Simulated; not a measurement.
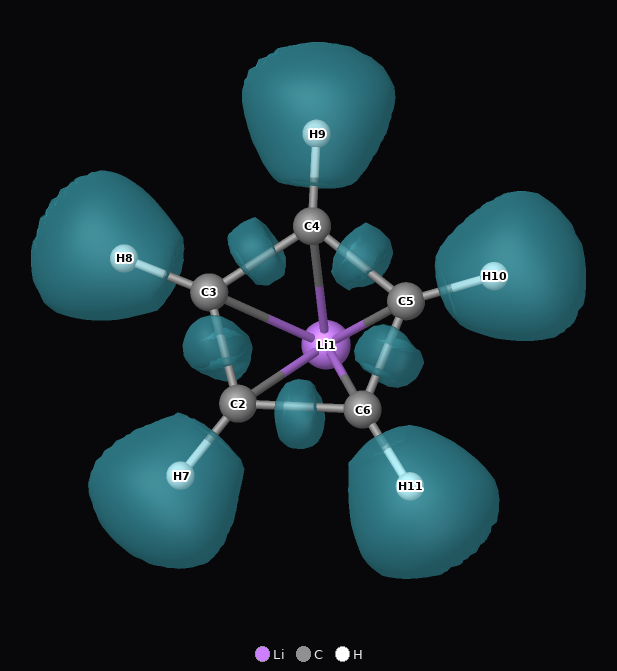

Figure 1: C5H5Li (LiCp) (charge +1, doublet). Isosurface of the electron localisation function at 0.8 (cyan), seen at a tilt. Only the valence region is drawn (cores and ρ < 0.01 e/Å³ removed).

Geometry: PBE0-D4/def2-SVP.

These are results of an electronic-structure code, UKS PBE0-D4/def2-TZVP, not measurements.

| atom | x (Å) | y (Å) | z (Å) |
| --- | --- | --- | --- |
| Li | -0.0361 | 0.0241 | -1.8145 |
| C | -0.8855 | 0.8195 | 0.1855 |
| C | 0.4521 | 1.1390 | 0.1405 |
| C | 1.1922 | -0.1073 | 0.1534 |
| C | 0.2642 | -1.2014 | 0.1091 |
| C | -1.0076 | -0.6596 | 0.1738 |
| H | -1.7209 | 1.5177 | 0.2619 |
| H | 0.8865 | 2.1380 | 0.1842 |
| H | 2.2793 | -0.1974 | 0.2270 |
| H | 0.5220 | -2.2602 | 0.1326 |
| H | -1.9464 | -1.2124 | 0.2466 |

Q: What do the ELF domains correspond to?

A: At this value the surface marks out five regions between bonded C–C atoms (shared pairs) and five regions around hydrogen nuclei.

Values along some short contacts:
C–C (1.38 Å): the ELF peaks at about 0.95 between the atoms; localised, covalent bonding. C–Li (2.30 Å): the ELF peaks at about 0.70 in the valence shell of C, 0.7 Å from its nucleus, and is about 0.50 at the midpoint.

The PBE0-D4/def2-TZVP single point behind this (11 atoms in its input) took 4.5 s of wall time on 4 threads of Arm Neoverse V2. Launch command: `dft run in.yaml --threads 4 --pin off --events-out ev --progress --plain --max-ram 3916MiB`. The host was shared, and the program was a development build.
